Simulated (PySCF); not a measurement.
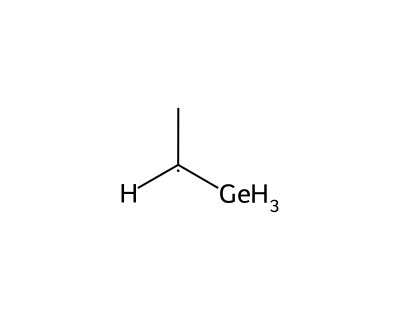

Charge 0, doublet.

Write the SMILES.

Answer. C[CH][GeH3]

Give the formula, hydrogens included.

Answer. C2H7Ge.

An optimisation with GFN2-xTB gave a structure of which point group?

Answer. C1.

More results for the same structure follow; atom numbers are the same in all pictures, views and colours differ. The computed structure is the end point of a GFN2-xTB optimisation. No frequency run is at hand to confirm it as a minimum.

**Quadrupole coupling**

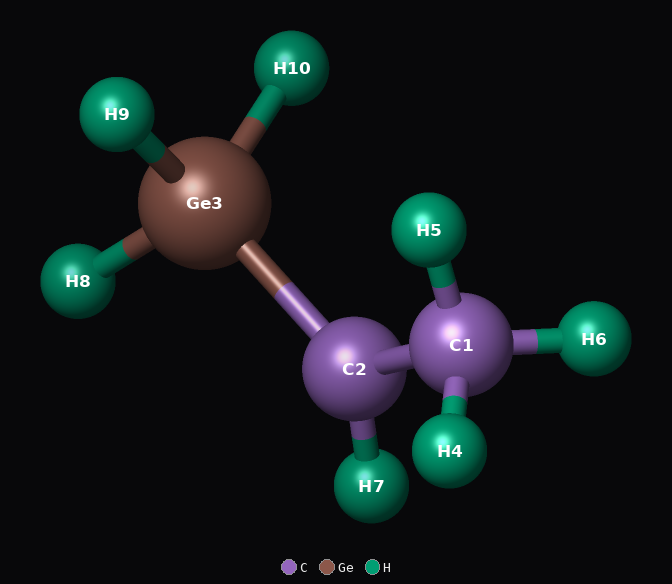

No frequency run is at hand to confirm it as a minimum. Electric field gradients from the ground-state density, UKS B3LYP, def2-TZVP-core on Ge, pcH-1 on C H, non-relativistic (PySCF 2.14.0), non-relativistic apart from any core potentials.

Give the largest field-gradient component, the quadrupole coupling constant and the asymmetry for 73Ge at Ge3 (Q = −196 mb), 2H at H4 (Q = 2.86 mb), 2H at H5 (Q = 2.86 mb), 2H at H6 (Q = 2.86 mb), 2H at H7 (Q = 2.86 mb).

```
atom  V_zz (a.u.)  e²qQ/h (MHz)     η
 Ge3        0.098         −4.52  0.39
  H4        0.296         0.199  0.02
  H5        0.301         0.202  0.04
  H6        0.294         0.198  0.02
  H7        0.322         0.216  0.06
```

**Electronic properties**

No frequency run is at hand to confirm it as a minimum. Level of theory: UKS B3LYP, def2-TZVP-core on Ge, pcH-1 on C H, non-relativistic (PySCF 2.14.0).

Estimate the ⟨S²⟩ of the determinant.

Answer. 0.754.

Give the isotropic g value at this level.

Answer. 2.00152.

**Spin distribution**

No frequency run is at hand to confirm it as a minimum. Level of theory: UKS B3LYP, def2-TZVP-core on Ge, pcH-1 on C H, non-relativistic (PySCF 2.14.0).

Give the isotropic hyperfine couplings (Fermi-contact term alone) of C1, C2, H4, H5, H6, H7, H8, H9, H10.

| atom | isotope | a_iso (MHz) |
| --- | --- | --- |
| C1 | 13C | −31.5 |
| C2 | 13C | 92.3 |
| H4 | 1H | 99.3 |
| H5 | 1H | 4.3 |
| H6 | 1H | 133.6 |
| H7 | 1H | −56.9 |
| H8 | 1H | 8.6 |
| H9 | 1H | 31.4 |
| H10 | 1H | 90.4 |

The geometry is semi-empirical. Around Ge such bond lengths and angles can be off by a tenth of an ångström or more and by several degrees, and values that hang on the shape move with them.

The PySCF run behind this (10 atoms in its input) took 49 s of wall time on one thread (processor not recorded).
